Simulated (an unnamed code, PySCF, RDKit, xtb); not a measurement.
# AlSiNF2: a search for the lowest isomer

Task: start from the formula AlSiNF2, draw up candidate structures, narrow them down in stages, and characterise the one that lies lowest at 400 K.

Plan: many cheap relaxations first (GFN2-xTB), then density-functional screening, relaxation at BLYP-D3(BJ)/def2-SVP, vibrations and a final energy. The numbers are computed, not measured.

7 further runs of the same task are left out: 7 set aside as unsound or not needed.

### Step 1. Candidates

All bonding patterns within simple valence rules are listed by program: one Lewis structure each, at most two rings and one unusual centre or charged pair. O–O, O–halogen and N–halogen bonds and N–N–N chains are not drawn. That gives 8 candidates.

| label | SMILES | spin |
| --- | --- | --- |
| c094 | F[Si](F)=[N][Al] | triplet |
| c126 | [F][Al]1[N]=[Si]1F | singlet |
| c215 | [F][Al]([F])[N]=[Si] | singlet |
| c368 | N#[Si-](F)[Al+][F] | singlet |
| c467 | F[Si](F)=[N][Al] | singlet |
| c511 | [F][Al]([F])[N]=[Si] | triplet |
| c542 | N#[Si][Al]([F])[F] | singlet |
| c611 | F[Si]1(F)[N-][Al+]1 | singlet |

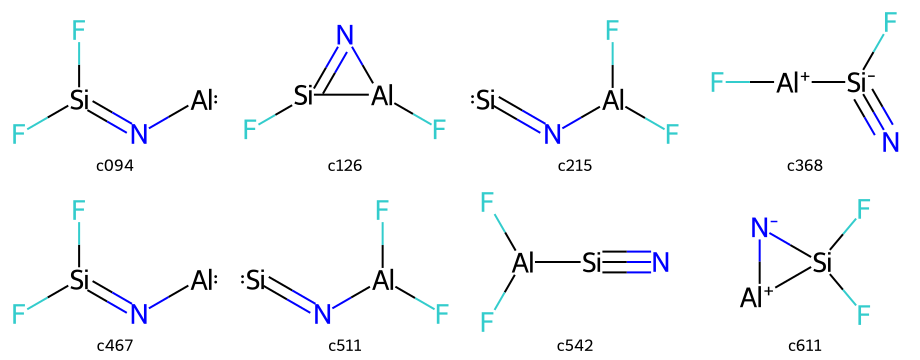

Structural formulas of the candidates.

Candidates are built by distance geometry, with a force field where one applies, in up to four conformers (letters a to d). 4 starts with atoms placed at random are added, to find patterns that the rules miss.

### Step 2. First filter: tight binding

All 14 starts are relaxed the same way. One of them, c542a (enumerated, embedded by distance geometry and UFF), in full:

start.xyz

```xyz
5
c542a
Al     0.030149    -2.510226     0.720650
F     -0.398805    -3.643260    -0.631442
F      1.393721    -3.004038     1.821643
N     -1.831955     0.762647     1.252698
Si    -1.088998    -0.488835     1.084174
```

Started as:

```bash
xtb start.xyz --gfn 2 --opt
```

Log, cut to the lines that bear on the results:

```text
* xtb version 6.7.1
[...]
          :  # basis functions                  32          :
[...]
          :  # electrons                        26          :
[...]
          :  Hamiltonian                  GFN2-xTB          :
[...]
          :  net charge                          0          :
          :  unpaired electrons                  0          :
[...]
   *** convergence criteria satisfied after 15 iterations ***
[...]
   *** GEOMETRY OPTIMIZATION CONVERGED AFTER 9 ITERATIONS ***
[...]
   *** convergence criteria satisfied after 3 iterations ***
[...]
         ::                     SUMMARY                     ::
         :::::::::::::::::::::::::::::::::::::::::::::::::::::
         :: total energy             -15.327526432429 Eh    ::
         :: gradient norm              0.000537323265 Eh/a0 ::
         :: HOMO-LUMO gap              2.624606852569 eV    ::
         ::.................................................::
         :: SCC energy               -15.414790144603 Eh    ::
         :: -> isotropic ES            0.065420754759 Eh    ::
         :: -> anisotropic ES          0.012016270151 Eh    ::
         :: -> anisotropic XC         -0.032068957591 Eh    ::
         :: -> dispersion             -0.002633551272 Eh    ::
         :: repulsion energy           0.087263712175 Eh    ::
         :: add. restraining           0.000000000000 Eh    ::
         :: total charge              -0.000000000000 e     ::
         :::::::::::::::::::::::::::::::::::::::::::::::::::::
[...]
        13        2.0000           -0.3868067             -10.5255 (HOMO)
        14                         -0.2903541              -7.9009 (LUMO)
[...]
     #   Z          covCN         q      C6AA      α(0)
     1  13 Al       2.253     0.455   115.407    23.606
     2   9 F        0.672    -0.266    11.954     4.081
     3   9 F        0.672    -0.265    11.948     4.080
     4   7 N        0.822    -0.279    27.742     7.667
     5  14 Si       1.731     0.355   186.683    29.041
[...]
     #   Z sym  total        # sym  WBO       # sym  WBO       # sym  WBO
 ---------------------------------------------------------------------------
     1  13 Al   3.661 --     3 F    1.233     2 F    1.232     5 Si   0.927
                             4 N    0.269
     2   9 F    1.299 --     1 Al   1.232
     3   9 F    1.300 --     1 Al   1.233
     4   7 N    3.164 --     5 Si   2.860     1 Al   0.269
     5  14 Si   3.842 --     4 N    2.860     1 Al   0.927
 ---------------------------------------------------------------------------
[...]
molecular dipole:
                 x           y           z       tot (Debye)
 q only:       -0.199       0.355       0.061
   full:        0.661      -1.154      -0.183       3.411
molecular quadrupole (traceless):
[...]
          | TOTAL ENERGY              -15.327526432429 Eh   |
          | GRADIENT NORM               0.000537323265 Eh/α |
          | HOMO-LUMO GAP               2.624606852569 eV   |
           -------------------------------------------------
[...]
```

### Step 3. Distinct minima at GFN2-xTB

14 of the 14 relaxations converged; 5 ended on a minimum already found. 9 distinct structures remain:

| label | start | SMILES after | spin | energy (kcal/mol) | note |
| --- | --- | --- | --- | --- | --- |
| c333 | random and drawn | [F][Al]([F])[N]=[Si] | singlet | 0.0 |  |
| c542a | drawn and random | N#[Si][Al]([F])[F] | singlet | 22.0 |  |
| c686 | random | [F][Al][N][Si][F] ‡ | singlet | 51.7 |  |
| c126a | drawn | [F][Al]1[N]=[Si]1F | singlet | 56.3 |  |
| c611a | drawn | F[Si](F)=[N][Al] | singlet | 61.6 | bonds changed |
| c368a | drawn | [N][Si]([F])[Al][F] ‡ | singlet | 72.1 |  |
| c511a | drawn | [F][Al]([F])[N]=[Si] | triplet | 74.5 |  |
| c094a | drawn | [F][Al][N][Si]F | triplet | 76.1 | bonds changed |
| c555 | random | [F][N]1[Si][Al]1[F] ‡ | singlet | 104.7 |  |

‡ marks the bonded skeleton alone, with all bonds drawn single: no Lewis structure was assigned that passes a check against the bond lengths.

GFN2-xTB has no spin polarisation, so it can't rank spin states and is rough for open shells.

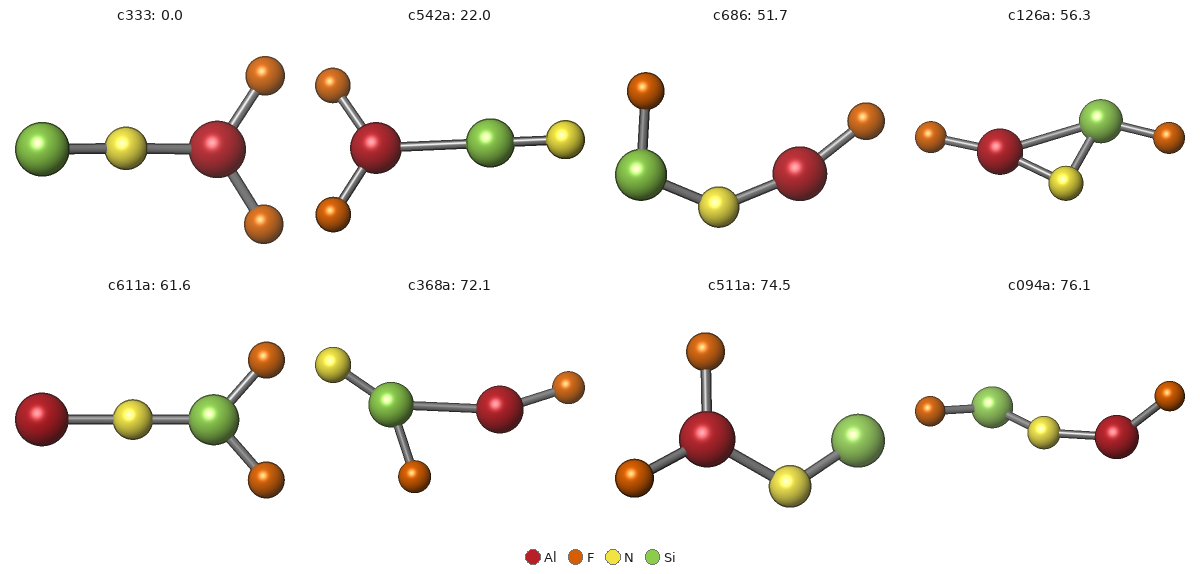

The 8 lowest minima that did not fall apart, with their GFN2-xTB energies in kcal/mol.

### Step 4. Screening with a density functional

A choice of the minima (the low ones first, few conformers of a pattern, up to a cap) and the lowest that fell apart get a single point at r2SCAN-D4/def2-SVP on the tight-binding geometry, and one at HF/STO-3G for comparison. The lowest singlets are also tried as triplets at the same geometry (label ending in t). The first, c333:

input.yaml

```yaml
crystal:
  periodic: [false, false, false]
  atoms:
    - {symbol: Al, position_ang: [-0.188812, 0.207850, -0.190634]}
    - {symbol: F, position_ang: [0.893433, 1.290325, -0.814969]}
    - {symbol: F, position_ang: [-0.835155, -0.800660, -1.330308]}
    - {symbol: "N", position_ang: [-0.615975, 0.140833, 1.512837]}
    - {symbol: Si, position_ang: [-1.044850, 0.065552, 3.057173]}
basis:
  gaussian: {orbitals: def2-SVP}
hamiltonian: {xc: {name: r2SCAN}, dispersion: d4}
scf: {lower_state_search: "off"}
output: {orbitals: {seedname: orbitals}}
```

Started as:

```bash
dft run input.yaml --threads 1 --pin off --max-ram 2610MiB --events-out events.jsonl --progress --plain --runs-dir runs
```

Log, cut to the lines that bear on the results:

```text
Warning: RAYON_NUM_THREADS=1 ignored (pool sized by the plan → 1); use --threads N
Functional definition: r2SCAN
  name "r2SCAN"
[...]
857 factors; their error is unknown
[...]
mean field -21388.19894716 eV, -786.0018138662 hartree, gradient 2.1e-6 eV, S^2 0.000000; 0 other end points of the search recorded, 0 dependent functions left out
reference -21388.19895897 eV, -786.0018143001 hartree; 26, 26 occupied and 52, 52 virtual orbitals, 857 factors
Total energy: -21388.22901662 eV, -786.0029188986 hartree
Checks for a lower state left out: stability, starts, cluster_reference, orbital_swaps, neighbouring_geometries, increment
```

It took 3.9 s on 1 thread of AMD EPYC (Zen 3), shared host.

Relative energies in kcal/mol, each column from its lowest structure that stays in one piece:

| label | SMILES | spin | GFN2-xTB | HF/STO-3G | r2SCAN-D4/def2-SVP |
| --- | --- | --- | --- | --- | --- |
| c333 | [F][Al]([F])[N]=[Si] | singlet | 0.0 | 0.0 | 0.0 |
| c126a | [F][Al]1[N]=[Si]1F | singlet | 56.3 | 83.0 | 56.4 |
| c686 | [F][Al][N][Si][F] ‡ | singlet | 51.7 | 85.4 | 56.5 |
| c542a | N#[Si][Al]([F])[F] | singlet | 22.0 | 89.7 | 82.2 |
| c333t | [F][Al]([F])[N]=[Si] | triplet | – | – | 91.7 |
| c686t | [F][Al][N][Si][F] ‡ | triplet | – | – | 99.5 |
| c126at | [F][Al]1[N]=[Si]1F | triplet | – | – | 101.4 |

‡ marks the bonded skeleton alone, with all bonds drawn single: no Lewis structure was assigned that passes a check against the bond lengths.

### Step 5. Relaxing the best candidates

3 candidates are relaxed at BLYP-D3(BJ)/def2-SVP (chosen among the lowest in one piece). The first, c333:

Edit input.yaml of step 4 so:

```diff
@@ -9,5 +9,10 @@
 basis:
-  gaussian: {orbitals: def2-SVP}
-hamiltonian: {xc: {name: r2SCAN}, dispersion: d4}
-scf: {lower_state_search: "off"}
-output: {orbitals: {seedname: orbitals}}
+  gaussian:
+    orbitals: def2-SVP
+hamiltonian:
+  xc: {name: BLYP}
+  dispersion: d3bj
+scf:
+  lower_state_search: "off"
+relax:
+  f_tol: 0.003
```

Started as:

```bash
dft run input.yaml --threads 1 --pin off --max-ram 2610MiB --events-out events.jsonl --progress --plain --runs-dir runs
```

Log, cut to the lines that bear on the results:

```text
Warning: RAYON_NUM_THREADS=1 ignored (pool sized by the plan → 1); use --threads N
[...]
Functional definition: BLYP
  name "BLYP"
[...]
857 factors; their error is unknown
[...]
mean field -21392.29088656 eV, -786.1521898656 hartree, gradient 1.3e-6 eV, S^2 0.000000; 0 other end points of the search recorded, 0 dependent functions left out
[...]
reference -21392.29120214 eV, -786.1522014627 hartree; 26, 26 occupied and 52, 52 virtual orbitals, 857 factors
relax step   1: F+E_penalty+E_count = -21392.52825733 eV  Δ(F+E_penalty+E_count) = +0.000e0 eV  max|allowed force component| = 7.599e-1 eV/Å  Δτ_max = 0.0000 Å  (18 SCF iters, accepted)
[...]
relax step   4: F+E_penalty+E_count = -21392.54819661 eV  Δ(F+E_penalty+E_count) = -4.130e-4 eV  max|allowed force component| = 1.728e-1 eV/Å  Δτ_max = 0.0093 Å  (20 SCF iters, accepted)
[...]
relax step   5: F+E_penalty+E_count = -21392.54863400 eV  Δ(F+E_penalty+E_count) = -4.374e-4 eV  max|allowed force component| = 2.942e-3 eV/Å  Δτ_max = 0.0039 Å  (23 SCF iters, accepted)
Total energy: -21392.54895046 eV, -786.1616735389 hartree
Atom 0 at    -0.189593     0.207982    -0.208913 Å, force    -0.000150     0.000448     0.001424 eV/Å
Atom 1 at     0.915329     1.317055    -0.788080 Å, force    -0.000191    -0.000198     0.000650 eV/Å
Atom 2 at    -0.856748    -0.830081    -1.333059 Å, force    -0.000085     0.000119     0.001435 eV/Å
Atom 3 at    -0.631215     0.136666     1.509598 Å, force    -0.000571    -0.000578    -0.000566 eV/Å
Atom 4 at    -1.029133     0.072277     3.054553 Å, force     0.000998     0.000209    -0.002942 eV/Å
Dipole moment:    -0.142173    -0.023150     0.552338 e Å
Checks for a lower state left out: stability, starts, cluster_reference, orbital_swaps, neighbouring_geometries, increment
```

It took 18 s on 1 thread of AMD EPYC (Zen 3), shared host.

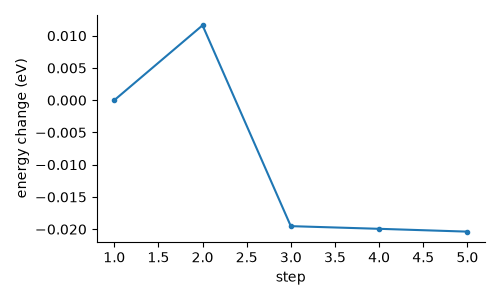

Energy along the run, all evaluated steps.

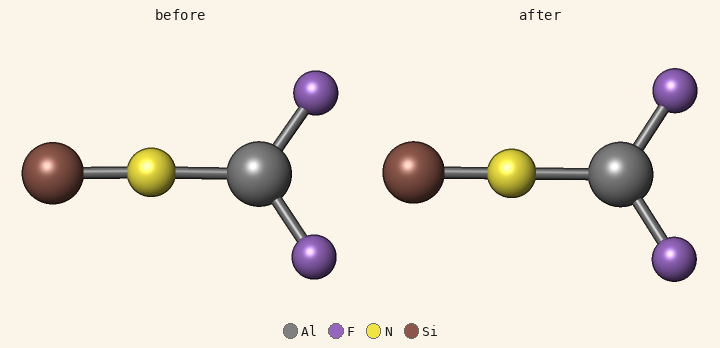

Before and after, at one scale.

After the run. Bond lengths: Al1–F2 1.669 Å, Al1–F3 1.669 Å, Al1–N4 1.776 Å, N4–Si5 1.597 Å. Angles: F2–Al1–F3 116.4°, F2–Al1–N4 121.8°, F3–Al1–N4 121.8°, Al1–N4–Si5 180.0°.

### Step 6. The relaxed candidates

| label | spin | r2SCAN-D4/def2-SVP (kcal/mol) | BLYP-D3(BJ)/def2-SVP, relaxed (kcal/mol) | time | note |
| --- | --- | --- | --- | --- | --- |
| c686 | singlet | 56.5 | 0.0 | 88 s | same minimum as c333 |
| c333 | singlet | 0.0 | 0.0 | 18 s |  |
| c126a | singlet | 56.4 | 54.9 | 30 s |  |

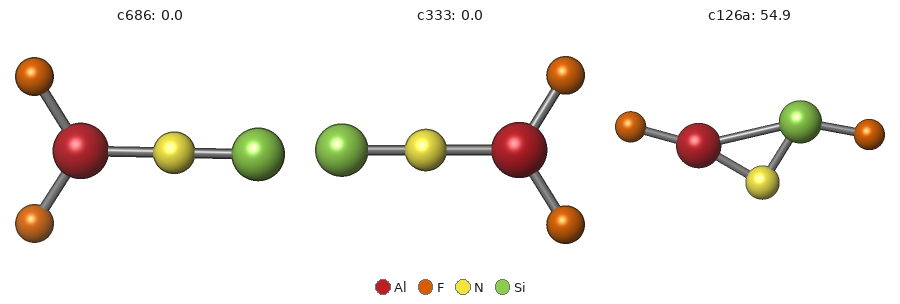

The relaxed structures, with energies at BLYP-D3(BJ)/def2-SVP in kcal/mol.

### Step 7. Harmonic analysis of the finalists

The lowest few in one piece go on as finalists. Harmonic vibrations at BLYP-D3(BJ)/def2-SVP test each finalist and give the zero-point energy and the thermal terms. The first, c333:

input.yaml

```yaml
crystal:
  periodic: [false, false, false]
  atoms:
    - symbol: Al
      position_ang: [-0.189593, 0.207982, -0.208913]
    - symbol: F
      position_ang: [0.915329, 1.317055, -0.788080]
    - symbol: F
      position_ang: [-0.856748, -0.830081, -1.333059]
    - symbol: N
      position_ang: [-0.631215, 0.136666, 1.509598]
    - symbol: Si
      position_ang: [-1.029133, 0.072277, 3.054553]
basis:
  gaussian: {orbitals: def2-SVP}
hamiltonian: {xc: {name: BLYP}, dispersion: d3bj}
scf: {lower_state_search: "off"}
phonons: {}
```

Started as:

```bash
dft run input.yaml --threads 1 --pin off --max-ram 2610MiB --events-out events.jsonl --progress --plain --runs-dir runs
```

Log, cut to the lines that bear on the results:

```text
Warning: RAYON_NUM_THREADS=1 ignored (pool sized by the plan → 1); use --threads N
[... 2 set-up lines as earlier in the session ...]
[...]
857 factors; their error is unknown
[...]
mean field -21392.31188974 eV, -786.1529617181 hartree, gradient 1.2e-6 eV, S^2 0.000000; 0 other end points of the search recorded, 0 dependent functions left out
[...]
reference -21392.31220620 eV, -786.1529733477 hartree; 26, 26 occupied and 52, 52 virtual orbitals, 857 factors
[...]
857 factors; their error is unknown
mean field -21392.31182891 eV, -786.1529594827 hartree, gradient 1.3e-6 eV, S^2 0.000000; 0 other end points of the search recorded, 0 dependent functions left out
[...]
reference -21392.31214540 eV, -786.1529711136 hartree; 26, 26 occupied and 52, 52 virtual orbitals, 857 factors
[...]
857 factors; their error is unknown
[...]
mean field -21392.31168083 eV, -786.1529540408 hartree, gradient 1.2e-6 eV, S^2 0.000000; 0 other end points of the search recorded, 0 dependent functions left out
[...]
reference -21392.31199728 eV, -786.1529656701 hartree; 26, 26 occupied and 52, 52 virtual orbitals, 857 factors
Total energy: -21392.54895038 eV, -786.1616735359 hartree
Atom 0 at    -0.189593     0.207982    -0.208913 Å, force    -0.000180     0.000419     0.001430 eV/Å
Atom 1 at     0.915329     1.317055    -0.788080 Å, force    -0.000184    -0.000190     0.000653 eV/Å
Atom 2 at    -0.856748    -0.830081    -1.333059 Å, force    -0.000074     0.000133     0.001444 eV/Å
Atom 3 at    -0.631215     0.136666     1.509598 Å, force    -0.000561    -0.000573    -0.000586 eV/Å
Atom 4 at    -1.029133     0.072277     3.054553 Å, force     0.000999     0.000211    -0.002940 eV/Å
Dipole moment:    -0.142173    -0.023150     0.552337 e Å
Vibrations: 87.92 114.65 231.89 281.75 303.58 494.15 816.12 925.89 1322.25 cm⁻¹, zero-point energy 0.283812 eV
Checks for a lower state left out: stability, starts, cluster_reference, orbital_swaps, neighbouring_geometries, increment
```

It took 75 s on 1 thread of AMD EPYC (Zen 3), shared host.

### Step 8. Thermal terms of the finalists

At 400 K and 1 atm, ideal gas, rigid rotor and harmonic oscillator:

| label | SMILES | spin | point group | lowest mode (cm⁻¹) | zero-point (kcal/mol) | G − E (kcal/mol) |
| --- | --- | --- | --- | --- | --- | --- |
| c333 | [F][Al]([F])[N]=[Si] | singlet | C2v | 88 | 6.5 | -20.9 |
| c126a | [F][Al]1[N]=[Si]1F | singlet | Cs | 66 | 5.9 | -22.6 |

### Step 9. Energies at the top level

Each finalist gets a single point at CCSD(T)/def2-SVP + MP2/def2-TZVPP - MP2/def2-SVP.

c333, CCSD(T)/def2-SVP:

Edit input.yaml of step 7 so:

```diff
@@ -15,4 +15,2 @@
   gaussian: {orbitals: def2-SVP}
-hamiltonian: {xc: {name: BLYP}, dispersion: d3bj}
-scf: {lower_state_search: "off"}
-phonons: {}
+correlation: {method: ccsd_t, frozen_orbitals: {Al: 5, F: 1, "N": 1, Si: 5}}
```

Started as:

```bash
dft run input.yaml --threads 1 --pin off --max-ram 2610MiB --events-out events.jsonl --progress --plain --runs-dir runs
```

Log, cut to the lines that bear on the results:

```text
Warning: RAYON_NUM_THREADS=1 ignored (pool sized by the plan → 1); use --threads N
Functional definition: HF
  name "HF"
[...]
718 factors; integrals over basis functions are off by at most 6.4e-4 eV
[...]
mean field -21333.35893971 eV, -783.9864807643 hartree, gradient 1.3e-6 eV, S^2 0.000000; 0 other end points of the search recorded, 0 dependent functions left out
13 core orbitals not correlated: weight in the atoms' cores, before any rotation towards them, 1.000 or more for the frozen orbitals, at most 0.000 for the correlated occupied ones
reference -21333.35893971 eV, -783.9864807643 hartree; 13, 13 occupied and 52, 52 virtual orbitals, 718 factors
second order -18.12591339 eV of doubles, -0.00000000 eV of singles
cycle   1  -17.82658347 eV  change    3.0e-1 eV  update   1.4e-1
[...]
cycle  10  -18.48605179 eV  change   -1.7e-5 eV  update   1.9e-5
perturbative correction -0.50215545 eV, -0.0184538724 hartree
Total energy: -21352.34714695 eV, -784.6842845097 hartree
```

Run time: 9.3 s. Hardware: 1 thread of AMD EPYC (Zen 3), shared host.

### Step 10. c333 at MP2/def2-TZVPP

input.yaml

```yaml
crystal:
  periodic: [false, false, false]
  atoms:
    - {symbol: Al, position_ang: [-0.189593, 0.207982, -0.208913]}
    - {symbol: F, position_ang: [0.915329, 1.317055, -0.788080]}
    - {symbol: F, position_ang: [-0.856748, -0.830081, -1.333059]}
    - {symbol: N, position_ang: [-0.631215, 0.136666, 1.509598]}
    - {symbol: Si, position_ang: [-1.029133, 0.072277, 3.054553]}
basis:
  gaussian:
    orbitals: def2-TZVPP
correlation:
  method: mp2
  frozen_orbitals: {Al: 5, F: 1, "N": 1, Si: 5}
```

Started as:

```bash
dft run input.yaml --threads 1 --pin off --max-ram 2610MiB --events-out events.jsonl --progress --plain --runs-dir runs
```

Log:

```text
Warning: RAYON_NUM_THREADS=1 ignored (pool sized by the plan → 1); use --threads N
[... 2 set-up lines as earlier in the session ...]
  exchange = exact_x
  correlation = 0
1117 factors; integrals over basis functions are off by at most 1.0e-3 eV
mean field evaluation 1: about -21340.3402 eV, gradient 6.0e1 eV
mean field evaluation 2: about -21340.4534 eV, gradient 6.0e1 eV
mean field evaluation 4: about -21347.1735 eV, gradient 6.8e0 eV
mean field evaluation 8: about -21347.3392 eV, gradient 7.6e-1 eV
mean field -21347.34174029 eV, -784.5003392077 hartree, gradient 4.8e-6 eV, S^2 0.000000; 0 other end points of the search recorded, 0 dependent functions left out
13 core orbitals not correlated: weight in the atoms' cores, before any rotation towards them, 1.000 or more for the frozen orbitals, at most 0.000 for the correlated occupied ones
reference -21347.34174029 eV, -784.5003392077 hartree; 13, 13 occupied and 151, 151 virtual orbitals, 1117 factors
second order -23.53020744 eV of doubles, -0.00000000 eV of singles
Total energy: -21370.87194773 eV, -785.3650583818 hartree
```

Wall time 11 s (1 thread of AMD EPYC (Zen 3), shared host).

### Step 11. c126a at CCSD(T)/def2-SVP

input.yaml

```yaml
crystal:
  periodic: [false, false, false]
  atoms:
    - symbol: Al
      position_ang: [-1.127474, -0.766527, 1.135895]
    - symbol: F
      position_ang: [-1.633605, 0.681953, 1.771197]
    - symbol: F
      position_ang: [1.230718, -3.911927, 0.248089]
    - symbol: "N"
      position_ang: [-1.017105, -2.289284, 0.302965]
    - symbol: Si
      position_ang: [0.599434, -2.496578, 0.815569]
basis:
  gaussian: {orbitals: def2-SVP}
correlation: {method: ccsd_t, frozen_orbitals: {Al: 5, F: 1, "N": 1, Si: 5}}
```

Started as:

```bash
dft run input.yaml --threads 1 --pin off --max-ram 2610MiB --events-out events.jsonl --progress --plain --runs-dir runs
```

Log, cut to the lines that bear on the results:

```text
Warning: RAYON_NUM_THREADS=1 ignored (pool sized by the plan → 1); use --threads N
[... 2 set-up lines as earlier in the session ...]
[...]
719 factors; integrals over basis functions are off by at most 5.9e-4 eV
[...]
mean field -21330.15559441 eV, -783.8687599957 hartree, gradient 3.8e-6 eV, S^2 0.000000; 1 other end points of the search recorded, 0 dependent functions left out
13 core orbitals not correlated: weight in the atoms' cores, before any rotation towards them, 1.000 or more for the frozen orbitals, at most 0.000 for the correlated occupied ones
reference -21330.15559441 eV, -783.8687599957 hartree; 13, 13 occupied and 52, 52 virtual orbitals, 719 factors
second order -18.70320208 eV of doubles, -0.00000000 eV of singles
cycle   1  -18.15263438 eV  change    5.5e-1 eV  update   1.5e-1
[...]
cycle  13  -18.87694557 eV  change    1.1e-6 eV  update   1.3e-5
perturbative correction -0.61055572 eV, -0.0224375090 hartree
Total energy: -21349.64309570 eV, -784.5849124591 hartree
```

Run time: 11 s. Hardware: 1 thread of AMD EPYC (Zen 3), shared host.

(Part 1 of 2 ends here.)
